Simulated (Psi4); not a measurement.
## Run report: CH5AlO, single-point calculation

CH5AlO, computed with wB97X-D/aug-cc-pVDZ, RKS (Psi4 1.11).

The geometry comes from this level: PBE0-D4/def2-TZVP.

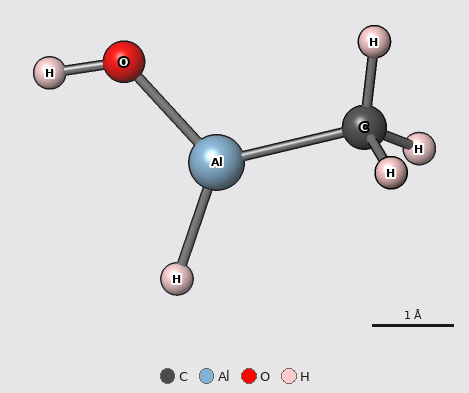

**Figure 1.** The input geometry (ball-and-stick view, seen at a tilt). Sticks mark near contacts.

**Summary**

```tsv
quantity	value
outcome	converged
total energy	−358.791968 hartree
dispersion energy	−0.001706 hartree
basis functions	118
HOMO	−9.90 eV
LUMO	0.74 eV
dipole moment	0.65 D
hardware	1 thread of Intel Xeon (Sapphire Rapids), 16 GiB of memory available, shared host
wall time	8.1 s
peak memory	0.93 GiB
```

**Input file (ch5alo.py)**
```python
import psi4

psi4.set_memory(1600000000)
psi4.set_num_threads(1)
psi4.set_output_file('ch5alo.out', False)

geom = psi4.geometry("""
0 1
C     -0.777900     0.982200    -0.070900
Al     0.579700    -0.394200    -0.239900
O      0.544600    -1.676400     0.876800
H     -0.325100     1.954500     0.149300
H     -1.491400     0.755400     0.724300
H     -1.335700     1.105000    -1.004800
H      1.716800    -0.394500    -1.350200
H      1.181200    -2.389100     0.859500
units angstrom
symmetry c1
""")

psi4.set_options({
    'basis': 'aug-cc-pVDZ',
    'scf_type': 'df',
})

e = psi4.energy("wb97x-d", molecule=geom)
print('E =', round(e, 9))
for k, v in sorted(psi4.core.scalar_variables().items()):
    print(f'{k:45s} {v:18.10f}')
```

Launch command:
```bash
python ch5alo.py
```

**The program's output**
```
Psi4 1.11 release

   => Loading Basis Set <=

    Name: AUG-CC-PVDZ
    Role: ORBITAL
    Keyword: BASIS

   => WB97X-D: Empirical Dispersion <=

    Chai and Head-Gordon Dispersion Correction

        s6 =       1.000000

         ---------------------------------------------------------
                                   SCF
                              RKS Reference
                        1 Threads,   1525 MiB Core
         ---------------------------------------------------------

  ==> Geometry <==

    Molecular point group: c1
    Full point group: C1

    Geometry (in Angstrom), charge = 0, multiplicity = 1:

       Center              X                  Y                   Z               Mass
    ------------   -----------------  -----------------  -----------------  -----------------
         C           -1.023853462084     1.392497261047    -0.172105450793    12.000000000000
         AL           0.333746537916     0.016097261047    -0.341105450793    26.981538530000
         O            0.298646537916    -1.266102738953     0.775594549207    15.994914619570
         H           -0.571053462084     2.364797261047     0.048094549207     1.007825032230
         H           -1.737353462084     1.165697261047     0.623094549207     1.007825032230
         H           -1.581653462084     1.515297261047    -1.106005450793     1.007825032230
         H            1.470846537916     0.015797261047    -1.451405450793     1.007825032230
         H            0.935246537916    -1.978802738953     0.758294549207     1.007825032230

  Running in c1 symmetry.

  Rotational constants: A =      0.82935  B =      0.19418  C =      0.16203 [cm^-1]
  Rotational constants: A =  24863.42602  B =   5821.29661  C =   4857.40620 [MHz]
  Nuclear repulsion =   98.976519589456259

  Charge       = 0
  Multiplicity = 1
  Electrons    = 32
  Nalpha       = 16
  Nbeta        = 16

  ==> Algorithm <==

  SCF Algorithm Type is DF.
  DIIS enabled.
  MOM disabled.
  Fractional occupation disabled.
  Guess Type is SAD.
  Energy threshold   = 1.00e-06
  Density threshold  = 1.00e-06
  Integral threshold = 1.00e-12

  ==> Primary Basis <==

  Basis Set: AUG-CC-PVDZ
    Blend: AUG-CC-PVDZ
    Number of shells: 54
    Number of basis functions: 118
    Number of Cartesian functions: 124
    Spherical Harmonics?: true
    Max angular momentum: 2

  ==> DFT Potential <==

   => LibXC <=

    Version 7.1.2

   => Composite Functional: WB97X-D <=

    wB97X-D Hyb-GGA Exchange-Correlation Functional

    Deriv               =              1
    GGA                 =           TRUE
    Meta                =          FALSE

    Exchange Hybrid     =           TRUE
    MP2 Hybrid          =          FALSE

   => Exchange-Correlation Functionals <=

    1.0000   wB97X-D range-separated functional

   => Exact (HF) Exchange <=

    0.7780            HF,LR [omega = 0.2000]
    0.2220               HF

   => LibXC Density Thresholds  <==

    XC_HYB_GGA_XC_WB97X_D:  1.00E-14

   => Molecular Quadrature <=

    Radial Scheme          =       TREUTLER
    Pruning Scheme         =           NONE
    Nuclear Scheme         =       TREUTLER

    Blocking Scheme        =         OCTREE
    BS radius alpha        =              1
    Pruning alpha          =              1
    Radial Points          =             75
    Spherical Points       =            302
    Total Points           =         175334
    Total Blocks           =           1355
    Max Points             =            256
    Max Functions          =            118
    Weights Tolerance      =       1.00E-15

   => Loading Basis Set <=

    Name: (AUG-CC-PVDZ AUX)
    Role: JKFIT
    Keyword: DF_BASIS_SCF

  ==> Integral Setup <==

  DFHelper Memory: AOs need 0.147 GiB; user supplied 0.578 GiB.
  SCF_SUBTYPE=INCORE selected. In-core MEM_DF algorithm will be used.
  Using in-core AOs.

  ==> MemDFJK: Density-Fitted J/K Matrices <==

    J tasked:                   Yes
    K tasked:                   Yes
    wK tasked:                  Yes
    Omega:                2.000E-01
    Memory [MiB]:               592
    Algorithm:                 Core
    Schwarz Cutoff:           1E-12
    Mask sparsity (%):       0.0000
    Fitting Condition:        1E-10

   => Auxiliary Basis Set <=

  Basis Set: (AUG-CC-PVDZ AUX)
    Blend: AUG-CC-PVDZ-JKFIT
    Number of shells: 156
    Number of basis functions: 460
    Number of Cartesian functions: 527
    Spherical Harmonics?: true
    Max angular momentum: 3

  Cached 100.0% of DFT collocation blocks in 0.539 [GiB].

  Minimum eigenvalue in the overlap matrix is 3.1676532241E-04.
  Reciprocal condition number of the overlap matrix is 3.2202037073E-05.
    Using symmetric orthogonalization.

  ==> Pre-Iterations <==

  SCF Guess: Superposition of Atomic Densities via on-the-fly atomic UHF (no occupation information).

   -------------------------
    Irrep   Nso     Nmo
   -------------------------
     A        118     118
   -------------------------
    Total     118     118
   -------------------------

  ==> Iterations <==

                           Total Energy        Delta E     RMS |[F,P]|

   @DF-RKS iter SAD:  -357.76454209949225   -3.57765e+02   0.00000e+00
   @DF-RKS iter   1:  -358.40883270838424   -6.44291e-01   7.91261e-03 DIIS/ADIIS
   @DF-RKS iter   2:  -358.32716304403277    8.16697e-02   8.94209e-03 DIIS/ADIIS
   @DF-RKS iter   3:  -358.78286231085502   -4.55699e-01   1.22371e-03 DIIS/ADIIS
   @DF-RKS iter   4:  -358.79137128816160   -8.50898e-03   2.74345e-04 DIIS/ADIIS
   @DF-RKS iter   5:  -358.79195075389691   -5.79466e-04   3.42779e-05 DIIS
   @DF-RKS iter   6:  -358.79196670019479   -1.59463e-05   7.24482e-06 DIIS
   @DF-RKS iter   7:  -358.79196748525953   -7.85065e-07   1.59196e-06 DIIS
   @DF-RKS iter   8:  -358.79196753975793   -5.44984e-08   3.00253e-07 DIIS
  Energy and wave function converged.

  ==> Post-Iterations <==

   Electrons on quadrature grid:
      Ntotal   =   31.9999994507 ; deviation = -5.493e-07

    Orbital Energies [Eh]
    ---------------------

    Doubly Occupied:

       1A    -56.194697     2A    -19.251366     3A    -10.269708
       4A     -4.248325     5A     -2.791957     6A     -2.786047
       7A     -2.783751     8A     -1.073296     9A     -0.778061
      10A     -0.586159    11A     -0.483641    12A     -0.478153
      13A     -0.462339    14A     -0.410103    15A     -0.407786
      16A     -0.363942

    Virtual:

      17A      0.027175    18A      0.029822    19A      0.034883
      20A      0.037080    21A      0.062659    22A      0.075080
      23A      0.075839    24A      0.079510    25A      0.086442
      26A      0.100906    27A      0.118025    28A      0.127069
      29A      0.141414    30A      0.160987    31A      0.167395
      32A      0.174598    33A      0.176763    34A      0.192947
      35A      0.198376    36A      0.208692    37A      0.226505
      38A      0.255339    39A      0.259616    40A      0.261359
      41A      0.281461    42A      0.286275    43A      0.320540
      44A      0.333029    45A      0.335845    46A      0.350201
      47A      0.380126    48A      0.381473    49A      0.387081
      50A      0.388247    51A      0.402261    52A      0.421380
      53A      0.433934    54A      0.458715    55A      0.469807
      56A      0.475973    57A      0.502231    58A      0.520507
      59A      0.521505    60A      0.541006    61A      0.549282
      62A      0.558459    63A      0.577081    64A      0.598643
      65A      0.618425    66A      0.626936    67A      0.668289
      68A      0.680798    69A      0.700614    70A      0.713220
      71A      0.761700    72A      0.787016    73A      0.792181
      74A      0.827601    75A      0.885149    76A      0.910801
      77A      0.933330    78A      0.960434    79A      0.987677
      80A      1.026209    81A      1.073181    82A      1.118651
      83A      1.124366    84A      1.148307    85A      1.245105
      86A      1.250861    87A      1.280510    88A      1.389315
      89A      1.466505    90A      1.597398    91A      1.597652
      92A      1.655077    93A      1.724010    94A      1.778339
      95A      1.833812    96A      1.856763    97A      1.860974
      98A      1.907836    99A      1.938026   100A      1.982755
     101A      1.998629   102A      2.030489   103A      2.095282
     104A      2.135598   105A      2.212783   106A      2.245139
     107A      2.327380   108A      2.403949   109A      2.481485
     110A      2.593976   111A      2.689527   112A      2.704091
     113A      2.779435   114A      3.392333   115A      3.429122
     116A      3.440734   117A      3.501600   118A      3.958890

    Final Occupation by Irrep:
              A
    DOCC [    16 ]
    NA   [    16 ]
    NB   [    16 ]

  @DF-RKS Final Energy:  -358.79196753975793

   => Energetics <=

    Nuclear Repulsion Energy =             98.9765195894562595
    One-Electron Energy =                -692.1192705035088011
    Two-Electron Energy =                 258.7809982511993212
    DFT Exchange-Correlation Energy =     -24.4285087416259366
    Empirical Dispersion Energy =          -0.0017061352788041
    VV10 Nonlocal Energy =                  0.0000000000000000
    Total Energy =                       -358.7919675397579340

Computation Completed

Properties will be evaluated at   0.000000,   0.000000,   0.000000 [a0]

Properties computed using the SCF density matrix

 Multipole Moments:

 ------------------------------------------------------------------------------------
     Multipole            Electronic (a.u.)      Nuclear  (a.u.)        Total (a.u.)
 ------------------------------------------------------------------------------------

 L = 1.  Multiply by 2.5417464519 to convert [e a0] to [Debye]
 Dipole X            :          1.8747246           -1.6992621            0.1754625
 Dipole Y            :         -2.8483880            2.8690055            0.0206175
 Dipole Z            :          0.5507198           -0.7373228           -0.1866030
 Magnitude           :                                                    0.2569686

 ------------------------------------------------------------------------------------

	total time  =          7 seconds =       0.12 minutes
```

**Standard output**
```
E = -358.79196754
CURRENT ENERGY                                   -358.7919675398
CURRENT REFERENCE ENERGY                         -358.7919675398
DD SOLVATION ENERGY                                 0.0000000000
DFT FUNCTIONAL TOTAL ENERGY                      -358.7902614045
DFT TOTAL ENERGY                                 -358.7919675398
DFT VV10 ENERGY                                     0.0000000000
DFT XC ENERGY                                     -24.4285087416
DISPERSION CORRECTION ENERGY                       -0.0017061353
GRID ELECTRONS ALPHA                               15.9999997254
GRID ELECTRONS BETA                                15.9999997254
GRID ELECTRONS TOTAL                               31.9999994507
NUCLEAR REPULSION ENERGY                           98.9765195895
ONE-ELECTRON ENERGY                              -692.1192705035
PCM POLARIZATION ENERGY                             0.0000000000
PE ENERGY                                           0.0000000000
SCF ITERATION ENERGY                             -358.7919675398
SCF ITERATIONS                                      8.0000000000
SCF TOTAL ENERGY                                 -358.7919675398
TWO-ELECTRON ENERGY                               258.7809982512
WB97X-D DISPERSION CORRECTION ENERGY               -0.0017061353
XC GRID RADIAL POINTS                              75.0000000000
XC GRID SPHERICAL POINTS                          302.0000000000
XC GRID TOTAL POINTS                           175334.0000000000
```

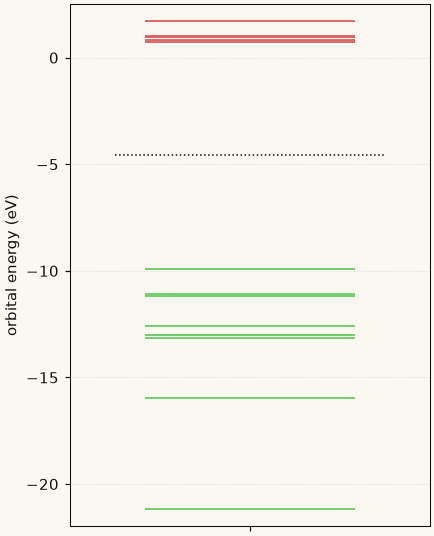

**Figure 2.** Orbital energies near the frontier; the dotted line parts filled from empty levels, and levels within 0.02 eV of each other stand side by side. Highest filled −9.90 eV, lowest empty 0.74 eV, 10.64 eV apart.
